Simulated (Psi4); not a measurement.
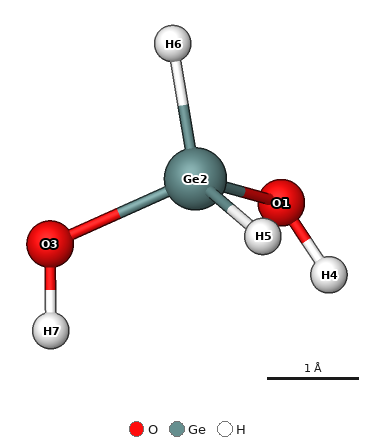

*The structure (ball-and-stick view, seen at a tilt; atoms are numbered from 1 in the order of the input). Sticks mark near contacts.*

Bond lengths as drawn: Ge–H 1.52 to 1.54 Å, Ge–O 1.77 to 1.78 Å and H–O 0.96 Å.

**Run report: GeH₄O₂, energy and gradient calculation**

- system: GeH₄O₂, multiplicity 3, SMILES [OH][GeH2][OH]
- method: CAM-B3LYP/cc-pVDZ, UKS (Psi4 1.11)

The geometry is that of the parent species in another charge or spin state. The geometry comes from this level: PBE0-D4/def2-TZVP.

Input file (geh4o2.py):
```python
import psi4

psi4.set_memory(2200000000)
psi4.set_num_threads(1)
psi4.set_output_file('run.log', False)

mol = psi4.geometry("""
0 3
O     -1.491300    -0.416000    -0.173900
Ge     0.023500     0.377000     0.305300
O      1.347400    -0.798900     0.400600
H     -1.634900    -0.418700    -1.122100
H      0.363400     1.460500    -0.739100
H     -0.172500     0.863100     1.737300
H      1.625600    -1.135200    -0.453800
symmetry c1
no_reorient
no_com
""")

options = {'basis': 'cc-pVDZ', 'reference': 'uks', 'puream': True, 'e_convergence': 1e-09, 'd_convergence': 1e-08, 'scf_type': 'pk', 'dft_radial_points': 99, 'dft_spherical_points': 590, 'maxiter': 100}
psi4.set_options(options)

result, w = psi4.gradient("cam-b3lyp", return_wfn=True)
print('gradient / Eh bohr^-1')
print(result.np.round(6))
print(f'energy = {w.energy():.10f} Eh')
```

Run on 1 thread of AMD EPYC (Zen 3), 32 GiB of memory available, shared host.

Launch command:
```bash
python geh4o2.py
```

What the program printed:
```
:08:44:20,11 INFO     [psi4.driver.task_planner:259] PLANNING Atomic:  keywords={'DFT_RADIAL_POINTS': 99, 'DFT_SPHERICAL_POINTS': 590, 'D_CONVERGENCE': 1e-08, 'E_CONVERGENCE': 1e-09, 'MAXITER': 100, 'PUREAM': 1, 'REFERENCE': 'UKS', 'SCF_TYPE': 'PK', 'function_kwargs': {}}
:08:44:20,15 INFO     [psi4.driver.driver:644] Compute gradient(): method=cam-b3lyp, basis=cc-pvdz, molecule=default, nre=219.67949959456072
 [ 0.05865708 -0.05974752  0.01434773]
 [-0.0629862   0.03729503 -0.08946802]
 [-0.00053008  0.00132171  0.01165365]
 [ 0.00005997 -0.01164849 -0.00454649]
 [ 0.00153924 -0.00416085  0.00022079]
 [-0.02145935  0.03209483  0.07808243]]

    h
    h
    h

    -----------------------------------------------------------------------

    Memory:     2.0 GiB
    Threads:    1
                ecpint, einsums, f̶o̶r̶t̶e̶, gauxc, gcp, g̶d̶m̶a̶, geometric, g̶p̶u̶_̶d̶f̶c̶c̶,
                i̶n̶t̶e̶g̶r̶a̶t̶o̶r̶x̶x̶, i̶p̶i̶, libefp, m̶d̶i̶, m̶p̶2̶d̶, m̶r̶c̶c̶, ooo,
                o̶p̶e̶n̶f̶e̶r̶m̶i̶o̶n̶p̶s̶i̶4̶, pcmsolver, p̶s̶i̶4̶f̶o̶c̶k̶c̶i̶, p̶s̶i̶x̶a̶s̶,
                p̶y̶e̶i̶n̶s̶u̶m̶s̶, r̶e̶s̶p̶, s̶i̶m̶i̶n̶t̶, s̶n̶s̶m̶p̶2̶,
                v̶2̶r̶d̶m̶_̶c̶a̶s̶s̶c̶f̶

gradient() will perform analytic gradient computation.

   => Loading Basis Set <=

    Name: CC-PVDZ
    Role: ORBITAL
    Keyword: BASIS

         ---------------------------------------------------------
                                   SCF
                              UKS Reference
                        1 Threads,   2098 MiB Core
         ---------------------------------------------------------

  ==> Geometry <==

    Molecular point group: c1
    Full point group: C1

    Geometry (in Angstrom), charge = 0, multiplicity = 3:

       Center              X                  Y                   Z               Mass
    ------------   -----------------  -----------------  -----------------  -----------------
         O           -1.491300000000    -0.416000000000    -0.173900000000    15.994914619570
         GE           0.023500000000     0.377000000000     0.305300000000    73.921177761000
         O            1.347400000000    -0.798900000000     0.400600000000    15.994914619570
         H           -1.634900000000    -0.418700000000    -1.122100000000     1.007825032230
         H            0.363400000000     1.460500000000    -0.739100000000     1.007825032230
         H           -0.172500000000     0.863100000000     1.737300000000     1.007825032230
         H            1.625600000000    -1.135200000000    -0.453800000000     1.007825032230

  Running in c1 symmetry.

  Rotational constants: A =      0.43408  B =      0.20334  C =      0.16156 [cm^-1]
  Rotational constants: A =  13013.32492  B =   6095.90778  C =   4843.55962 [MHz]
  Nuclear repulsion =  219.679499594560724

  Charge       = 0
  Multiplicity = 3
  Electrons    = 52
  Nalpha       = 27
  Nbeta        = 25

  ==> Algorithm <==

  SCF Algorithm Type is PK.
  DIIS enabled.
  MOM disabled.
  Fractional occupation disabled.
  Guess Type is SAD.
  Energy threshold   = 1.00e-09
  Density threshold  = 1.00e-08
  Integral threshold = 1.00e-12

  ==> Primary Basis <==

  Basis Set: CC-PVDZ
    Blend: CC-PVDZ
    Number of shells: 35
    Number of basis functions: 75
    Number of Cartesian functions: 79
    Spherical Harmonics?: true
    Max angular momentum: 2

  ==> DFT Potential <==

   => LibXC <=

    Version 7.1.2

   => Composite Functional: CAM-B3LYP <=

    CAM-B3LYP Hyb-GGA Exchange-Correlation Functional

    Deriv               =              1
    GGA                 =           TRUE
    Meta                =          FALSE

    Exchange Hybrid     =           TRUE
    MP2 Hybrid          =          FALSE

   => Exchange Functionals <=

    0.3500         Becke 88 [omega = 0.3300]
    0.4600   Short-range recipe for B88 functional - erf [omega = 0.3300]

   => Exact (HF) Exchange <=

    0.4600            HF,LR [omega = 0.3300]
    0.1900               HF

   => Correlation Functionals <=

    0.1900   Vosko, Wilk & Nusair (VWN5)
    0.8100   Lee, Yang & Parr

   => LibXC Density Thresholds  <==

    XC_HYB_GGA_XC_CAM_B3LYP:  1.00E-14

   => Molecular Quadrature <=

    Radial Scheme          =       TREUTLER
    Pruning Scheme         =           NONE
    Nuclear Scheme         =       TREUTLER

    Blocking Scheme        =         OCTREE
    BS radius alpha        =              1
    Pruning alpha          =              1
    Radial Points          =             99
    Spherical Points       =            590
    Total Points           =         389944
    Total Blocks           =           2815
    Max Points             =            256
    Max Functions          =             75
    Weights Tolerance      =       1.00E-15

  ==> Integral Setup <==

  Using in-core PK algorithm.
   Calculation information:
      Number of atoms:                   7
      Number of AO shells:              35
      Number of primitives:            154
      Number of atomic orbitals:        79
      Number of basis functions:        75

      Integral cutoff                 1.00e-12
      Number of threads:                 1

  Performing in-core PK
  Using 12188025 doubles for integral storage.
  We computed 197199 shell quartets total.
  Whereas there are 198765 unique shell quartets.

  Computing range-separated integrals for PK
  We computed 197199 wK shell quartets total.
  Whereas there are 198765 wK unique shell quartets.

  ==> DiskJK: Disk-Based J/K Matrices <==

    J tasked:                  Yes
    K tasked:                  Yes
    wK tasked:                 Yes
    Omega:               3.300E-01
    Memory [MiB]:              830
    Schwarz Cutoff:          1E-12

  Cached 100.0% of DFT collocation blocks in 0.725 [GiB].

  Minimum eigenvalue in the overlap matrix is 2.0437765713E-02.
  Reciprocal condition number of the overlap matrix is 5.2438268482E-03.
    Using symmetric orthogonalization.

  ==> Pre-Iterations <==

  SCF Guess: Superposition of Atomic Densities via on-the-fly atomic UHF (no occupation information).

   -------------------------
    Irrep   Nso     Nmo
   -------------------------
     A         75      75
   -------------------------
    Total      75      75
   -------------------------

  ==> Iterations <==

                        Total Energy        Delta E     RMS |[F,P]|

   @UKS iter SAD: -2226.00136407322088   -2.22600e+03   0.00000e+00
   @UKS iter   1: -2228.92045916988945   -2.91910e+00   1.61614e-02 DIIS/ADIIS
   @UKS iter   2: -2229.14272716650203   -2.22268e-01   1.55035e-02 DIIS/ADIIS
   @UKS iter   3: -2229.57209402687749   -4.29367e-01   5.91773e-03 DIIS/ADIIS
   @UKS iter   4: -2229.64227609206182   -7.01821e-02   2.26996e-03 DIIS/ADIIS
   @UKS iter   5: -2229.65449122631344   -1.22151e-02   9.19436e-04 DIIS/ADIIS
   @UKS iter   6: -2229.65683587548392   -2.34465e-03   2.29533e-04 DIIS/ADIIS
   @UKS iter   7: -2229.65796461817672   -1.12874e-03   2.57436e-04 DIIS/ADIIS
   @UKS iter   8: -2229.65928760820952   -1.32299e-03   2.22548e-04 DIIS/ADIIS
   @UKS iter   9: -2229.66033749551661   -1.04989e-03   2.02592e-04 DIIS/ADIIS
   @UKS iter  10: -2229.66378041799271   -3.44292e-03   1.27370e-04 DIIS/ADIIS
   @UKS iter  11: -2229.66369220790511    8.82101e-05   9.91748e-05 DIIS
   @UKS iter  12: -2229.66408025085184   -3.88043e-04   8.61684e-05 DIIS
   @UKS iter  13: -2229.66411913986713   -3.88890e-05   2.75703e-05 DIIS
   @UKS iter  14: -2229.66415187744087   -3.27376e-05   2.06628e-05 DIIS
   @UKS iter  15: -2229.66418067156383   -2.87941e-05   2.41350e-05 DIIS
   @UKS iter  16: -2229.66421075221024   -3.00806e-05   2.30258e-05 DIIS
   @UKS iter  17: -2229.66421917827847   -8.42607e-06   1.11764e-05 DIIS
   @UKS iter  18: -2229.66422427211864   -5.09384e-06   4.59399e-06 DIIS
   @UKS iter  19: -2229.66422767328049   -3.40116e-06   2.43855e-06 DIIS
   @UKS iter  20: -2229.66422837213486   -6.98854e-07   1.93754e-06 DIIS
   @UKS iter  21: -2229.66422842855536   -5.64205e-08   4.85284e-07 DIIS
   @UKS iter  22: -2229.66422843143164   -2.87628e-09   1.38921e-07 DIIS
   @UKS iter  23: -2229.66422843250166   -1.07002e-09   6.60244e-08 DIIS
   @UKS iter  24: -2229.66422843285545   -3.53793e-10   2.58549e-08 DIIS
   @UKS iter  25: -2229.66422843289274   -3.72893e-11   1.52488e-08 DIIS
   @UKS iter  26: -2229.66422843289911   -6.36646e-12   7.37097e-09 DIIS
  Energy and wave function converged.

  ==> Post-Iterations <==

   Electrons on quadrature grid:
      Nalpha   =   26.9999995271 ; deviation = -4.729e-07
      Nbeta    =   24.9999999223 ; deviation = -7.771e-08
      Ntotal   =   51.9999994494 ; deviation = -5.506e-07

   @Spin Contamination Metric:   8.028800501E-03
   @S^2 Expected:                2.000000000E+00
   @S^2 Observed:                2.008028801E+00
   @S   Expected:                1.000000000E+00
   @S   Observed:                1.000000000E+00

    Orbital Energies [Eh]
    ---------------------

    Alpha Occupied:

       1A   -398.872580     2A    -49.909709     3A    -44.433747
       4A    -44.433286     5A    -44.432269     6A    -19.350344
       7A    -19.221610     8A     -6.341401     9A     -4.516824
      10A     -4.513704    11A     -4.510372    12A     -1.345390
      13A     -1.338894    14A     -1.331660    15A     -1.330456
      16A     -1.329693    17A     -1.192593    18A     -1.073223
      19A     -0.702879    20A     -0.612805    21A     -0.575241
      22A     -0.547101    23A     -0.505091    24A     -0.442265
      25A     -0.407177    26A     -0.391664    27A     -0.109663

    Alpha Virtual:

      28A      0.059546    29A      0.091653    30A      0.113101
      31A      0.139928    32A      0.152119    33A      0.293741
      34A      0.328046    35A      0.372228    36A      0.389979
      37A      0.430190    38A      0.480264    39A      0.498061
      40A      0.522137    41A      0.640276    42A      0.693284
      43A      0.753982    44A      0.843735    45A      0.865859
      46A      0.949247    47A      1.031070    48A      1.066544
      49A      1.097030    50A      1.111507    51A      1.166061
      52A      1.327319    53A      1.357690    54A      1.395012
      55A      1.432373    56A      1.463606    57A      1.538065
      58A      1.632880    59A      1.696786    60A      1.799704
      61A      1.860512    62A      1.950059    63A      2.003817
      64A      2.133880    65A      2.194608    66A      2.575010
      67A      2.734612    68A      2.787337    69A      2.851851
      70A      2.895274    71A      2.953733    72A      2.996799
      73A      3.056860    74A      3.614848    75A      3.716550

    Beta Occupied:

       1A   -398.872159     2A    -49.909179     3A    -44.433105
       4A    -44.432755     5A    -44.431961     6A    -19.321117
       7A    -19.215898     8A     -6.340253     9A     -4.515753
      10A     -4.512738    11A     -4.509254    12A     -1.341647
      13A     -1.336982    14A     -1.330091    15A     -1.329299
      16A     -1.328326    17A     -1.118402    18A     -1.058405
      19A     -0.682384    20A     -0.591672    21A     -0.536122
      22A     -0.484338    23A     -0.424960    24A     -0.392694
      25A     -0.376191

    Beta Virtual:

      26A     -0.200948    27A      0.063455    28A      0.073425
      29A      0.100810    30A      0.147170    31A      0.156146
      32A      0.161366    33A      0.296673    34A      0.339030
      35A      0.383470    36A      0.393517    37A      0.437595
      38A      0.493348    39A      0.515005    40A      0.526235
      41A      0.663999    42A      0.697379    43A      0.771438
      44A      0.855682    45A      0.877198    46A      1.018882
      47A      1.055325    48A      1.080361    49A      1.111002
      50A      1.125512    51A      1.172776    52A      1.349067
      53A      1.367828    54A      1.406061    55A      1.443758
      56A      1.473017    57A      1.550296    58A      1.642388
      59A      1.706895    60A      1.826553    61A      1.870673
      62A      1.963308    63A      2.014040    64A      2.166580
      65A      2.199925    66A      2.637628    67A      2.787395
      68A      2.828331    69A      2.899369    70A      2.939027
      71A      2.976649    72A      3.005418    73A      3.069949
      74A      3.650240    75A      3.722033

    Final Occupation by Irrep:
              A
    DOCC [    25 ]
    SOCC [     2 ]
    NA   [    27 ]
    NB   [    25 ]

  @UKS Final Energy: -2229.66422843289911

   => Energetics <=

    Nuclear Repulsion Energy =            219.6794995945607241
    One-Electron Energy =               -3540.0868436489477062
    Two-Electron Energy =                1166.1884482663133440
    DFT Exchange-Correlation Energy =     -75.4453326448255268
    Empirical Dispersion Energy =           0.0000000000000000
    VV10 Nonlocal Energy =                  0.0000000000000000
    Total Energy =                      -2229.6642284328991082

  UHF NO Occupations:
  HONO-2 :   25  A 1.9972237
  HONO-1 :   26  A 1.0000000
  HONO-0 :   27  A 1.0000000
  LUNO+0 :   28  A 0.0027763
  LUNO+1 :   29  A 0.0006776
  LUNO+2 :   30  A 0.0002962
  LUNO+3 :   31  A 0.0001388

Computation Completed

Properties will be evaluated at   0.000000,   0.000000,   0.000000 [a0]

Properties computed using the SCF density matrix

 Multipole Moments:

 ------------------------------------------------------------------------------------
     Multipole            Electronic (a.u.)      Nuclear  (a.u.)        Total (a.u.)
 ------------------------------------------------------------------------------------

 L = 1.  Multiply by 2.5417464519 to convert [e a0] to [Debye]
 Dipole X            :          0.6167053           -0.4112044            0.2055009
 Dipole Y            :         -5.5215378            5.8855520            0.3640142
 Dipole Z            :        -21.1375306           20.7973809           -0.3401497
 Magnitude           :                                                    0.5389237

 ------------------------------------------------------------------------------------

	total time  =         65 seconds =       1.08 minutes

         ------------------------------------------------------------
                                   SCF GRAD
         ------------------------------------------------------------

  ==> Geometry <==

    Molecular point group: c1
    Full point group: C1

    Geometry (in Angstrom), charge = 0, multiplicity = 3:

       Center              X                  Y                   Z               Mass
    ------------   -----------------  -----------------  -----------------  -----------------
         O           -1.491300000000    -0.416000000000    -0.173900000000    15.994914619570
         GE           0.023500000000     0.377000000000     0.305300000000    73.921177761000
         O            1.347400000000    -0.798900000000     0.400600000000    15.994914619570
         H           -1.634900000000    -0.418700000000    -1.122100000000     1.007825032230
         H            0.363400000000     1.460500000000    -0.739100000000     1.007825032230
         H           -0.172500000000     0.863100000000     1.737300000000     1.007825032230
         H            1.625600000000    -1.135200000000    -0.453800000000     1.007825032230

  Nuclear repulsion =  219.679499594560724

  ==> Basis Set <==

  Basis Set: CC-PVDZ
    Blend: CC-PVDZ
    Number of shells: 35
    Number of basis functions: 75
    Number of Cartesian functions: 79
    Spherical Harmonics?: true
    Max angular momentum: 2

  ==> DirectJKGrad: Integral-Direct SCF Gradients <==

    Gradient:                    1
    J tasked:                  Yes
    K tasked:                  Yes
    wK tasked:                 Yes
    Omega:               3.300E-01
    Integrals threads:           1
    Schwarz Cutoff:          1E-12

  ==> DFT Potential <==

   => LibXC <=

    Version 7.1.2

   => Composite Functional: CAM-B3LYP <=

    CAM-B3LYP Hyb-GGA Exchange-Correlation Functional

    Deriv               =              1
    GGA                 =           TRUE
    Meta                =          FALSE

    Exchange Hybrid     =           TRUE
    MP2 Hybrid          =          FALSE

   => Exchange Functionals <=

    0.3500         Becke 88 [omega = 0.3300]
    0.4600   Short-range recipe for B88 functional - erf [omega = 0.3300]

   => Exact (HF) Exchange <=

    0.4600            HF,LR [omega = 0.3300]
    0.1900               HF

   => Correlation Functionals <=

    0.1900   Vosko, Wilk & Nusair (VWN5)
    0.8100   Lee, Yang & Parr

   => LibXC Density Thresholds  <==

    XC_HYB_GGA_XC_CAM_B3LYP:  1.00E-14

   => Molecular Quadrature <=

    Radial Scheme          =       TREUTLER
    Pruning Scheme         =           NONE
    Nuclear Scheme         =       TREUTLER

    Blocking Scheme        =         OCTREE
    BS radius alpha        =              1
    Pruning alpha          =              1
    Radial Points          =             99
    Spherical Points       =            590
    Total Points           =         389944
    Total Blocks           =           2815
    Max Points             =            256
    Max Functions          =             75
    Weights Tolerance      =       1.00E-15

  -Total Gradient:
     Atom            X                  Y                   Z
    ------   -----------------  -----------------  -----------------
       1        0.024724521673     0.004830968056    -0.010300793388
       2        0.058657080671    -0.059747515294     0.014347730043
       3       -0.062986199545     0.037295031891    -0.089468021697
       4       -0.000530081942     0.001321710079     0.011653645567
       5        0.000059973272    -0.011648490263    -0.004546487403
       6        0.001539239100    -0.004160850254     0.000220792180
       7       -0.021459349639     0.032094830212     0.078082432201

	total time  =         52 seconds =       0.87 minutes
```

Summary:

- outcome: converged
- total energy: −2229.664228 hartree
- basis functions: 75
- largest force: 5.944 eV/Å
- ⟨S²⟩: 2.008
- dipole moment: 1.37 D
- wall time: 2 min
- peak memory: 1.3 GiB
